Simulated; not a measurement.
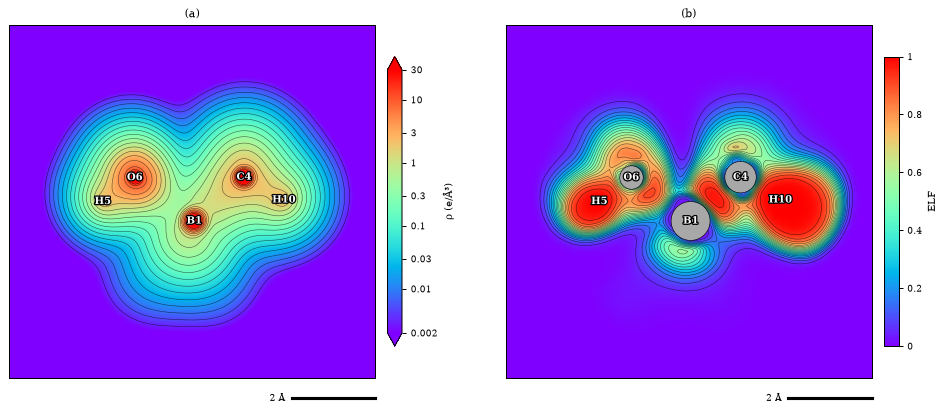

C₂H₇B···H₂O. (a) electron density; (b) electron localisation function on the plane of atoms B1, C4 and H10. Grey discs cover the atomic cores in the ELF map.

The reactant side of a reaction path; geometry: PBE0-D4/def2-TZVP.

The calculation used an electronic-structure code, RKS PBE0-D4/def2-TZVPP.

```yaml
atoms:
  - { symbol: B, position_ang: [-0.3746, 0.2545, -0.2615] }
  - { symbol: H, position_ang: [-1.0910, 0.8148, -1.0632] }
  - { symbol: C, position_ang: [0.9591, 1.0466, 0.1236] }
  - { symbol: C, position_ang: [-1.1178, -0.5323, 0.9051] }
  - { symbol: H, position_ang: [0.6946, -0.6465, -2.0130] }
  - { symbol: O, position_ang: [0.1928, -1.0519, -1.2962] }
  - { symbol: H, position_ang: [0.6895, 1.9169, 0.7324] }
  - { symbol: H, position_ang: [1.6598, 0.4582, 0.7314] }
  - { symbol: H, position_ang: [1.5125, 1.4451, -0.7356] }
  - { symbol: H, position_ang: [-1.5681, 0.1926, 1.5923] }
  - { symbol: H, position_ang: [-0.4441, -1.1475, 1.5172] }
  - { symbol: H, position_ang: [-1.9305, -1.1727, 0.5498] }
  - { symbol: H, position_ang: [0.8181, -1.5778, -0.7822] }
```

Question: Interpret the plot.

Answer:
- The plane passes through B, C, H and O nuclei.
- B1···O6 (1.76 Å): the density falls to about 0.46 e/Å³ on the way; the ELF peaks at about 0.90 between the atoms.
- C–B (1.59 Å): the density is about 1.4 e/Å³ at the midpoint; the ELF peaks at about 1 between the atoms (localised, covalent bonding).
- O–H (0.96 Å): ρ at the midpoint is about 3.9 e/Å³; the ELF climbs to about 1 towards the hydrogen, as it does in any bond to H: a covalent bond by its length.
- C–H (1.10 Å): the density is about 1.9 e/Å³ at the midpoint; the ELF climbs to about 1 towards the hydrogen (an ordinary covalent bond to hydrogen).

Cost: the PBE0-D4/def2-TZVPP run behind this (13 atoms in its input) took 2.2 s on 4 threads of Arm Neoverse V1. Launch command: `dft run in.yaml --threads 4 --pin off --events-out ev --progress --plain --max-ram 9574MiB`. The host was shared, so the time is rough. The program was a development build.
